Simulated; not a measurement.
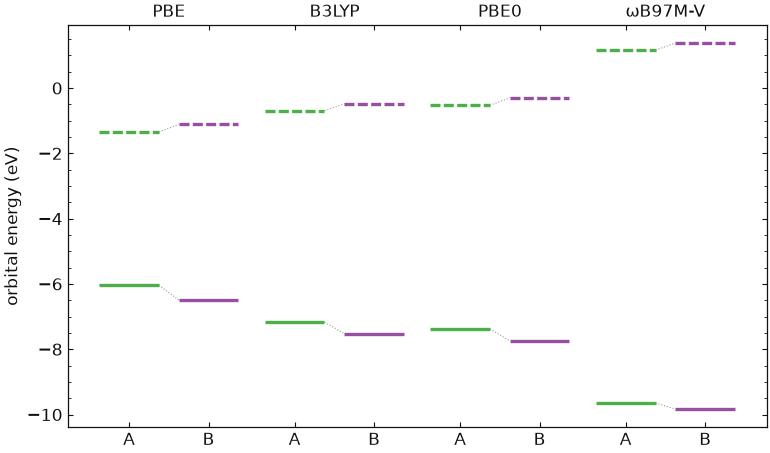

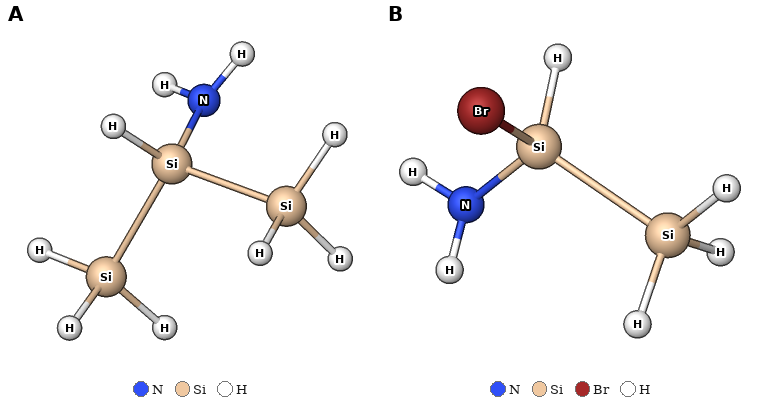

One change: A, Si₃NH₉ (SMILES N[SiH]([SiH3])[SiH3]), becomes B, Si₂NH₆Br (SMILES N[Si@H]([SiH3])Br). SiH₃ on Si is replaced by Br. HOMO (solid) and LUMO (dashed) computed in def2-TZVPP at PBE0-D4/def2-TZVP geometries, both minima by their frequencies, gas phase. Empty levels above zero depend strongly on the basis.

**What does the change do to HOMO and LUMO?**

PBE: the HOMO falls by 0.46 eV, the LUMO rises by 0.23 eV, and the separation goes from 4.70 to 5.38 eV. B3LYP: the HOMO falls by 0.35 eV, the LUMO rises by 0.21 eV, and the separation goes from 6.48 to 7.04 eV. PBE0: the HOMO falls by 0.36 eV, the LUMO rises by 0.23 eV, and the separation goes from 6.85 to 7.45 eV. ωB97M-V: the HOMO falls by 0.18 eV, the LUMO rises by 0.22 eV, and the separation goes from 10.81 to 11.21 eV.

**Do the functionals agree on the effect?**

They agree on the direction for both levels; the HOMO shift lies between −0.46 and −0.18 eV and the LUMO shift between 0.21 and 0.23 eV, while the separations themselves differ by up to 6.1 eV between functionals.
